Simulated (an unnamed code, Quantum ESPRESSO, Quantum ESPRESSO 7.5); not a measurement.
# Cl-SiSi-Cl chair, 1 layer in an electric field

How does Cl-SiSi-Cl chair, 1 layer respond to a gate-like field without added charge?

Method: plane-wave DFT, PBEsol, GBRV ultrasoft pseudopotentials (geometry and cross-check by the unnamed code with PAW datasets; geometry under PBE), in Quantum ESPRESSO 7.5.

### Step 1. Starting point

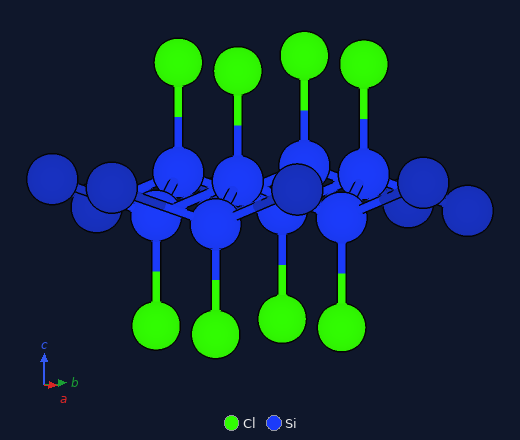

The starting structure, seen from the side, with the c axis up (chlorine green, silicon blue). 2×2×1 cells are drawn. Some periodic images of atoms are drawn too.

The cell holds 4 atoms: 2 Cl and 2 Si. Cell: a = 3.663 Å, b = 3.663 Å, c = 22.000 Å, α = 90.0°, β = 90.0°, γ = 120.0°. Vacuum lies along c.

This sheet is a model structure: its symmetry is held, and its stability is not tested here.

### Step 2. Geometry from the unnamed code

The geometry comes first, from a plane-wave PAW code, so that the later runs on this slab share one structure.

Contents of input.yaml:

```yaml
crystal:
  lattice:
    - [3.663, 0.0, 0.0]
    - [-1.8315, 3.1722510541, 0.0]
    - [0.0, 0.0, 22.0]
  atoms:
    - { symbol: Cl, position: [0.6666666667, 0.3333333333, 0.3863636364] }
    - { symbol: Si, position: [0.6666666667, 0.3333333333, 0.4831818182] }
    - { symbol: Si, position: [0.3333333333, 0.6666666667, 0.5168181818] }
    - { symbol: Cl, position: [0.3333333333, 0.6666666667, 0.6136363636] }
kpoints:
  mp_grid: { grid: [12, 12, 1] }
hamiltonian:
  xc: pbe
scf:
  occupations: { method: fermi_dirac, width: 0.05 }
  convergence: { dr2_threshold: 1.0e-08 }
efield:
  axis: 3
  dipole_correction: true
  ramp_position: 0.97
  ramp_width: 0.04
relax:
  f_tol: 0.01
  cell: { fix: [c, alpha, beta] }
output:
  write_potential: true
  write_density: true
  volumetric_format: npy
```

Launch:

```bash
dft run input.yaml --threads 4 --pin off --max-ram 8192MiB --backend cpu --events-out ev --progress --plain --runs-dir out
```

Numbers of over 12 decimals in the logs are rounded to 6 here.

The log of the run:

```text
Warning: relax.cell: scf.convergence.dr2_threshold = 1e-8 eV is looser than the 4e-10 eV advised for a relaxation that steers and ends on the stress (1e-10 eV for each atom of the cell: 4). What an SCF threshold leaves in a stress goes as its square root, and in the free energy as the threshold itself, and one threshold admits the most on a small cell: [figures from the program's tests cut] Set scf.convergence.dr2_threshold to 4e-10 eV or tighter. The threshold is an SCF's pass mark: one that does not reach it within its budget of iterations ends unconverged, or closes short of it on a stop that the run arms, and scf.convergence.dr2_threshold's page says what that costs each kind of run
Engine: dft, x86_64-unknown-linux-gnu
Pseudopotentials: kind: paw
Pseudopotential: Cl, paw, valence charge 7, recommended cutoff 420 eV (normal), Cl.paw
Pseudopotential: Si, paw, valence charge 4, recommended cutoff 420 eV (normal), Si.paw
Functional definition: PBE
  parameter kappa = 0.804
  parameter beta = 0.066725
  exchange = pbe_x(kappa = kappa, mu = beta*pi^2/3)
  correlation = pbe_c(beta = beta)
Crystal: 4 atoms, lattice volume = 255.639 Å³
Basis set: ecut = 420 eV, 4957 PW (Γ), exchange–correlation on 50×50×300 points (8 copies of the dense FFT grid, shifted against one another)
Bands: 15, of which v1, the nominal top of the filled ones, is band 11 counted from 1 (10 counted from 0)
Symmetry: 6 space group operations
k-points: 19 of 144 (time reversal used)
Non-local potential: Cl, projectors of the file, l = 0: 2, l = 1: 2, l = 2: 2
Non-local potential: Si, projectors of the file, l = 0: 2, l = 1: 2, l = 2: 2
PAW form: soft (Blöchl's): semilocal exchange-correlation on the pseudo side does not see the compensation charge
PAW one-centre angular grid: Cl, 110 points (default); XC on 64 Gauss nodes
PAW one-centre angular grid: Si, 110 points (default); XC on 64 Gauss nodes
Initial density: superposition of atomic densities (neutral atoms: chi_scale 0, normalization atom), corrected by the library's trained network
Initial wavefunctions: pseudopotential atomic-orbital guess
Functional: x = pbe(κ = 0.804, μ = 0.219515), c = pbe(β = 0.066725)
SCF iter   1: F=—  HF=-3432.861691 eV  |F-HF|=—  |Δ(HF+E_count)|=         —  Δρ=1.41e-3  dr2=7.03e-3  ethr=1.77e-3  p=-0.000 e·Å  D=-4.43e-5 V/Å  ΔV_dip=0.00 eV  dr2_dipole=7.21e-10  V_vac-E_F(+/−)=5.39/5.39 eV  ⟨swp⟩=9.8  Hψ=2375  notcnv=0
efield: sawtooth ramp at fractional position 0.9700 (set: `efield.ramp_position`, or a place that a band, a saddle search or an elastic batch's reference lends), width 0.0400; the density the first Hamiltonian is built on has a dipole p = -0.000 e·Å; the dipole correction subtracts the counter field D = -4.43e-5 V/Å, which shifts the + side's vacuum level by +0.00 eV against the − side's; the planar-averaged density in the ramp window peaks in size at 4.0e-6 e/Å³
preconditioner: auto → none  [insulator: Δε(μ)=0.991 eV  Ē_g=10.052 eV  σ=0.050 eV  W_gap=1.00  n_scr=12 (ndim 8)  ℏωp=10.9 eV  f_vac=0.618  D(μ)=0.00/eV (n_scr^D=0)  ε∞_Penn≈2.2]
SCF iter   2: F=—  HF=-3432.860409 eV  |F-HF|=—  |Δ(HF+E_count)|=   1.28e-3  Δρ=6.06e-4  dr2=1.13e-3  ethr=3.19e-5  p=-0.000 e·Å  D=-6.03e-5 V/Å  ΔV_dip=0.00 eV  dr2_dipole=6.84e-8  V_vac-E_F(+/−)=5.27/5.26 eV  ⟨swp⟩=2.4  Hψ=670  notcnv=0
SCF iter   3: F=—  HF=-3432.860624 eV  |F-HF|=—  |Δ(HF+E_count)|=   2.16e-4  Δρ=3.22e-4  dr2=6.85e-4  ethr=5.13e-6  p=0.000 e·Å  D=9.84e-5 V/Å  ΔV_dip=-0.00 eV  dr2_dipole=3.80e-7  V_vac-E_F(+/−)=5.30/5.30 eV  ⟨swp⟩=2.1  Hψ=445  notcnv=0
SCF iter   4: F=—  HF=-3432.860596 eV  |F-HF|=—  |Δ(HF+E_count)|=   2.80e-5  Δρ=1.26e-4  dr2=5.72e-5  ethr=3.12e-6  p=-0.000 e·Å  D=-1.42e-4 V/Å  ΔV_dip=0.00 eV  dr2_dipole=6.32e-7  V_vac-E_F(+/−)=5.26/5.26 eV  ⟨swp⟩=2.1  Hψ=413  notcnv=0
SCF iter   5: F=—  HF=-3432.860592 eV  |F-HF|=—  |Δ(HF+E_count)|=   4.18e-6  Δρ=4.54e-5  dr2=1.27e-5  ethr=2.60e-7  p=0.000 e·Å  D=3.22e-4 V/Å  ΔV_dip=-0.01 eV  dr2_dipole=3.44e-6  V_vac-E_F(+/−)=5.26/5.27 eV  ⟨swp⟩=2.1  Hψ=441  notcnv=0
SCF iter   6: F=—  HF=-3432.860597 eV  |F-HF|=—  |Δ(HF+E_count)|=   4.43e-6  Δρ=3.41e-5  dr2=1.63e-5  ethr=5.76e-8  p=-0.001 e·Å  D=-4.01e-4 V/Å  ΔV_dip=0.01 eV  dr2_dipole=5.33e-6  V_vac-E_F(+/−)=5.27/5.26 eV  ⟨swp⟩=2.5  Hψ=454  notcnv=0
SCF iter   7: F=—  HF=-3432.860596 eV  |F-HF|=—  |Δ(HF+E_count)|=   6.15e-7  Δρ=1.41e-5  dr2=2.29e-6  ethr=5.76e-8  p=-0.000 e·Å  D=-1.45e-4 V/Å  ΔV_dip=0.00 eV  dr2_dipole=7.14e-7  V_vac-E_F(+/−)=5.27/5.26 eV  ⟨swp⟩=1.4  Hψ=295  notcnv=0
SCF iter   8: F=—  HF=-3432.860611 eV  |F-HF|=—  |Δ(HF+E_count)|=   1.51e-5  Δρ=2.96e-6  dr2=7.98e-8  ethr=1.04e-8  p=-0.000 e·Å  D=-1.87e-5 V/Å  ΔV_dip=0.00 eV  dr2_dipole=1.85e-8  V_vac-E_F(+/−)=5.27/5.26 eV  ⟨swp⟩=1.8  Hψ=342  notcnv=0
SCF iter   9: F=-3432.860611 eV  HF=-3432.860611 eV  |F-HF|=5.47e-10  |Δ(HF+E_count)|=   1.65e-8  Δρ=6.99e-7  dr2=2.39e-9  ethr=4.55e-11  p=-0.000 e·Å  D=-2.08e-6 V/Å  ΔV_dip=0.00 eV  dr2_dipole=1.21e-10  V_vac-E_F(+/−)=5.26/5.26 eV  ⟨swp⟩=7.5  Hψ=2082  notcnv=0
SCF 1 converged in 9 iterations: F = -3432.860611 eV  dr2 = 2.39e-9
  greatest PAW one-centre occupation: 0.910 electrons in one spin orbital (limit 2), on the Cl atom at site 3 (counted from 0), in its partial waves of l = 0
relax step   1: F+E_penalty+E_count = -3432.86061122 eV  Δ(F+E_penalty+E_count) = +0.000e0 eV  max|allowed force component| = 1.640e0 eV/Å  Δτ_max = 0.0000 Å  P = +1.900 GPa  Ω = 255.639 Å³  fix = [c, alpha, beta]  reactions: c -1.901 GPa  (9 SCF iters, accepted)
Crystal: 4 atoms, lattice volume = 281.156 Å³
Basis set: ecut = 420 eV, 5461 PW (Γ), exchange–correlation on 50×50×300 points (8 copies of the dense FFT grid, shifted against one another)
Initial density: handed on by an earlier stage of this run
Initial wavefunctions: those handed on with the density
iter 1 solved again at ethr=2.46e-4 eV; its pass at ethr=3.10e-3 eV (dr2=5.41e-2 eV) is discarded
SCF iter   1: F=—  HF=-3433.260685 eV  |F-HF|=—  |Δ(HF+E_count)|=         —  Δρ=4.29e-3  dr2=5.57e-2  ethr=2.46e-4  p=-0.000 e·Å  D=-2.07e-6 V/Å  ΔV_dip=0.00 eV  dr2_dipole=1.52e-10  V_vac-E_F(+/−)=5.00/5.00 eV  ⟨swp⟩=1.7  Hψ=2557  notcnv=0
[...]
relax step   5: F+E_penalty+E_count = -3433.31413241 eV  Δ(F+E_penalty+E_count) = -1.592e-4 eV  max|allowed force component| = 1.461e-2 eV/Å  Δτ_max = 0.0025 Å  P = +0.014 GPa  Ω = 296.083 Å³  energy of the carried Pulay correction = -9.829e-4 eV  fix = [c, alpha, beta]  reactions: c +0.026 GPa  (7 SCF iters, accepted)
[...]
relax step   6: F+E_penalty+E_count = -3433.31414682 eV  Δ(F+E_penalty+E_count) = -1.442e-5 eV  max|allowed force component| = 5.246e-5 eV/Å  Δτ_max = 0.0006 Å  P = -0.002 GPa  Ω = 296.245 Å³  energy of the carried Pulay correction = -9.865e-4 eV  fix = [c, alpha, beta]  reactions: c -0.007 GPa  (5 SCF iters, accepted)
Basis set: ecut = 420 eV, 5869 PW (Γ), exchange–correlation on 54×54×300 points (8 copies of the dense FFT grid, shifted against one another)
Initial wavefunctions: pseudopotential atomic-orbital guess (no wavefunctions were taken with the density)
iter 1 solved again at ethr=1.94e-6 eV; its pass at ethr=3.10e-3 eV (dr2=4.28e-4 eV) is discarded
SCF iter   1: F=—  HF=-3433.317476 eV  |F-HF|=—  |Δ(HF+E_count)|=         —  Δρ=9.17e-5  dr2=2.55e-6  ethr=1.94e-6  p=-0.000 e·Å  D=-1.62e-6 V/Å  ΔV_dip=0.00 eV  dr2_dipole=8.61e-11  V_vac-E_F(+/−)=5.20/5.20 eV  ⟨swp⟩=2.8  Hψ=2984  notcnv=0
efield: sawtooth ramp at fractional position 0.9700 (set: `efield.ramp_position`, or a place that a band, a saddle search or an elastic batch's reference lends), width 0.0400; the density the first Hamiltonian is built on has a dipole p = -0.000 e·Å; the dipole correction subtracts the counter field D = -1.62e-6 V/Å, which shifts the + side's vacuum level by +0.00 eV against the − side's; the planar-averaged density in the ramp window peaks in size at 4.8e-7 e/Å³
eigensolver tolerance schedule: the retry pair's looser diagonalisation over-reported the residual by 166.58 of it (diagonalisation noise at 0.12 of the residual, at the tolerance the schedule requests for it); recorded, not acted on — ethr = c·dr2/N_el stays at c = 1.0e-1
preconditioner: auto → none  [insulator: Δε(μ)=1.275 eV  Ē_g=10.037 eV  σ=0.050 eV  W_gap=1.00  n_scr=12 (ndim 8)  ℏωp=10.1 eV  f_vac=0.629  D(μ)=0.00/eV (n_scr^D=0)  ε∞_Penn≈2.0]
SCF iter   2: F=—  HF=-3433.317533 eV  |F-HF|=—  |Δ(HF+E_count)|=   5.68e-5  Δρ=4.66e-5  dr2=6.84e-7  ethr=1.16e-8  p=0.000 e·Å  D=3.50e-6 V/Å  ΔV_dip=-0.00 eV  dr2_dipole=3.45e-10  V_vac-E_F(+/−)=5.20/5.20 eV  ⟨swp⟩=2.3  Hψ=516  notcnv=0
SCF iter   3: F=—  HF=-3433.317600 eV  |F-HF|=—  |Δ(HF+E_count)|=   6.72e-5  Δρ=9.82e-6  dr2=9.36e-7  ethr=3.11e-9  p=-0.000 e·Å  D=-2.38e-5 V/Å  ΔV_dip=0.00 eV  dr2_dipole=1.64e-8  V_vac-E_F(+/−)=5.20/5.20 eV  ⟨swp⟩=2.2  Hψ=511  notcnv=0
SCF iter   4: F=—  HF=-3433.317601 eV  |F-HF|=—  |Δ(HF+E_count)|=   9.35e-7  Δρ=1.54e-6  dr2=1.26e-8  ethr=3.11e-9  p=0.000 e·Å  D=1.11e-5 V/Å  ΔV_dip=-0.00 eV  dr2_dipole=3.51e-9  V_vac-E_F(+/−)=5.20/5.20 eV  ⟨swp⟩=2.2  Hψ=416  notcnv=0
SCF iter   5: F=-3433.317601 eV  HF=-3433.317601 eV  |F-HF|=3.42e-9  |Δ(HF+E_count)|=   4.97e-9  Δρ=1.09e-6  dr2=7.09e-9  ethr=4.55e-11  p=-0.000 e·Å  D=-8.17e-6 V/Å  ΔV_dip=0.00 eV  dr2_dipole=1.96e-9  V_vac-E_F(+/−)=5.20/5.20 eV  ⟨swp⟩=11.4  Hψ=2211  notcnv=0
SCF 7 converged in 5 iterations: F = -3433.317601 eV  dr2 = 7.09e-9
relax step   7: F+E_penalty+E_count = -3433.31760085 eV  Δ(F+E_penalty+E_count) = -3.454e-3 eV  max|allowed force component| = 1.161e-3 eV/Å  Δτ_max = 0.0000 Å  P = +0.015 GPa  Ω = 296.245 Å³  fix = [c, alpha, beta]  reactions: c -0.001 GPa  stress off target by 2.31e-2 GPa on what of the cell is left free  SCF on the basis re-selected at this cell (its energy is not comparable with the rows above)  (5 SCF iters)
basis re-selected at this cell: Δ(F+E_penalty+E_count) = -3.454e-3 eV, ΔP = +0.017 GPa vs the last step (what re-selecting the basis moved, of the pressure what is left beyond the Pulay correction that the steps carried, after the strain that the cell walked since its last selection, with what the two solves' SCF thresholds leave and, on support functions, any second-order correction that the steps lacked; it is no measure of the basis error at this ecutwfc). The dense FFT grid was sized anew with the basis: this SCF ran on 27×27×150 points, the steps before it on 25×25×150, so part of this shift can come from that change (see relax.cell in the input reference). [rest of the remark cut]
WARN: The input density's exchange-correlation potential varies sharply where the density is thin. Do not read a vacuum level from v_tot or v_xc, or from such a field of the output density. On a cell that repeats whose density bears no net charge and no dipole along the vacuum's axis use v_es (v_loc + v_h of the components); under efield.dipole_correction with no amplitude use v_es + v_field, which holds any external [...]
SCF converged after 5 iterations
Free energy (F): -3433.317601 eV
Harris-Foulkes:  -3433.317601 eV  (|F-HF|=3.42e-9)
Internal energy: -3433.317601 eV  (E = F + TS)
E sigma→0 (E₀):  -3433.317601 eV
Entropy (-TS):   -0.000000 eV (-0.000 meV/atom)
Fermi energy:    -2.154070 eV
Dipole field:    D = 0.000041 V/Å  (p = 0.000067 e·Å, saw-weighted, corrected)
Work function:   Φ+ = 5.2019 eV   Φ− = 5.2028 eV
Levels:          The Fermi level and band energies are counted from a zero that moves with the ramp; work functions are not
--- Per-component energies (eV) ---
  E_band       = -195.763669
  E_kinetic    = 402.123162
  E_local      = -6175.194255  (includes V_loc(G=0)·N_el)
  E_nonlocal   = 108.056596
  E_hartree    = 2901.808522
  E_xc         = -323.577624
  E_vxc        = -336.037438  (∫ρ·V_xc dr)
  E_paw        = -2343.766544  (= ΣΔE_a)
  E_vpaw       = 1.670297  (= ΣTr[D̂ρ^β])
  E_aug_tail   = 0.000190  (compensation charges beyond the density's cutoff)
  E_efield     = 0.000000  (sawtooth field / dipole correction)
  E_vefield    = -0.000197  (∫n·V_field dr)
  E_ewald      = 1997.232352
  E_smearing   = -0.000000  (= −TS)
  E_closure    = -0.000000  (closes the sum)
  Σ components = -3433.317601   (vs F -3433.317601, Δ=0.00e0)
--- Forces (eV/Å), atoms counted from 1 ---
  atom   1  Cl     0.00000000     0.00000000     0.00030499
  atom   2  Si     0.00000000     0.00000000     0.00115194
  atom   3  Si     0.00000000    -0.00000000    -0.00105407
  atom   4  Cl     0.00000000     0.00000000    -0.00043961
  max |Σ_I F_I| component: 3.67e-5 eV/Å
--- Stress (GPa, compression-positive) ---
        0.023130       0.000000       0.000000
        0.000000       0.023130      -0.000000
        0.000000      -0.000000      -0.001443
  P = ⅓ Tr σ = 0.0149 GPa (0.149 kbar)
--- Band table (eV; the first three rows and the last of 19) ---
  k-point 0: bands = [... 7 lower, -5.2114, -5.2114, -2.8168, -2.8168, -1.5422, 0.3470, 0.6849, 0.6849]
  k-point 1: bands = [... 7 lower, -5.2810, -5.2261, -3.2992, -2.9186, -1.2225, 0.4281, 0.8320, 0.9479]
  k-point 2: bands = [... 7 lower, -5.4587, -5.2691, -4.0571, -3.1448, -0.8679, 0.1964, 1.6340, 1.7273]
  k-point 18: bands = [... 7 lower, -6.0760, -5.4914, -5.4913, -4.7270, 1.1927, 1.1927, 2.1981, 3.3746]
--- Relaxed structure (6 steps of the walk, 6 accepted, 1 SCFs on fresh bases) ---
  F+E_penalty+E_count = -3433.31760085 eV   max|allowed force component| = 1.161e-3 eV/Å   (the final SCF, on the basis selected at the relaxed cell)
  cell:  # Å, volume = 296.2446 Å³
    - [3.943198, 0.0, 0]
    - [-1.971599, 3.414909, 0]
    - [0, 0, 22.0]
  atoms:
    - { symbol: Cl, position: [0.666667, 0.333333, 0.389013] }
    - { symbol: Si, position: [0.666667, 0.333333, 0.483569] }
    - { symbol: Si, position: [0.333333, 0.666667, 0.516431] }
    - { symbol: Cl, position: [0.333333, 0.666667, 0.610987] }
```

Run time: 11 s. Hardware: 4 threads of Intel Xeon Platinum 8488C (Sapphire Rapids), shared host; peak memory 0.58 GiB.

The steps of the relaxation:

```csv
step,energy less that of the first step (eV),largest force component (eV/Å),pressure (GPa),volume (Å³)
1,0.0000,1.6404,1.90,255.64
2,-0.3824,0.7127,0.90,281.16
3,-0.4461,0.1348,-0.01,291.64
4,-0.4534,0.0527,0.05,295.93
5,-0.4535,0.0146,0.01,296.08
6,-0.4535,0.0001,0.00,296.24
7*,-0.4570,0.0012,0.01,296.24
```

Relaxation steps marked * repeat the geometry before them on a plane-wave basis chosen anew for their cell, so energy and pressure can jump there.

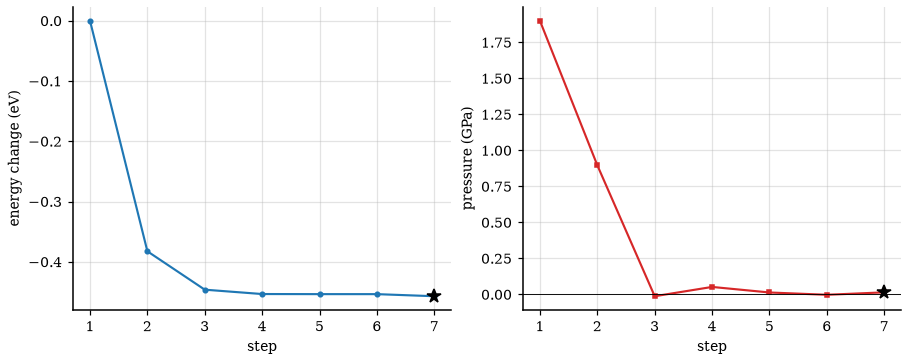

Energy and pressure along the relaxation. Stars mark steps on a basis chosen anew.

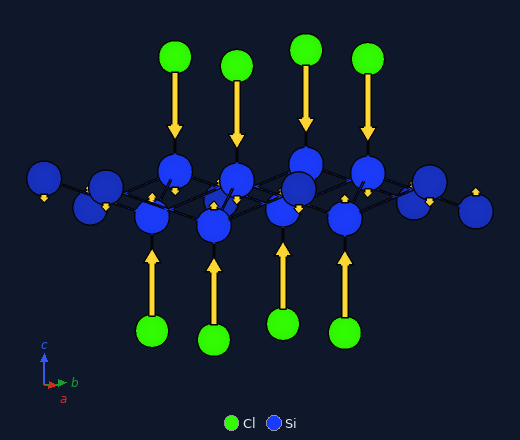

Displacements in the relaxation, exaggerated, measured against the changing cell; the longest in the cell stands for 0.06 Å. 2×2×1 cells are drawn. Some periodic images of atoms are drawn too.

```csv
cell as run,before,after,change
a (Å),3.663,3.943,+7.6 %
b (Å),3.663,3.943,+7.6 %
```

The atoms that moved most (Å, along periodic axes as changes of fractional coordinates times the final cell, across vacuum about the mean position):

```csv
atom,dx,dy,dz,length
Cl4,0.000,0.000,-0.058,0.058
Cl1,0.000,0.000,0.058,0.058
Si2,0.000,0.000,0.009,0.009
Si3,0.000,0.000,-0.009,0.009
```

Final coordinates:

```xyz
4
Lattice="3.9432 0.0000 0.0000 -1.9716 3.4149 0.0000 0.0000 0.0000 22.0000" Properties=species:S:1:pos:R:3
Cl    1.9716    1.1383    8.5583
Si    1.9716    1.1383   10.6385
Si    0.0000    2.2766   11.3615
Cl    0.0000    2.2766   13.4417
```

Read from the output:

```
free energy                                                      : -3433.3176 eV
Fermi energy                                                     : -2.154 eV
gap by band count                                                : 1.275 eV
symmetry operations                                              : 6
dipole along the normal                                          : 6.67e-5 e·Å
vacuum level at the upper face over a Fermi level inside the gap : 5.202 eV
vacuum level at the lower face over a Fermi level inside the gap : 5.203 eV
```

(Part 1 of 6 ends here.)

[Logs are printed without paths, hosts, clocks, repeated set-up lines and the standing remarks that a program may print on its own settings, such as how far it seeks lower states.]

[Hosts, paths, dates, database ids (printed as entryN), source tags and the programs' standing remarks are cut or masked in the printed files.]

[Maps of the electrostatic potential energy from the unnamed code leave out the sawtooth potential of an applied field or a dipole correction, so their vacuum need not be flat; planar profiles and work functions include it.]
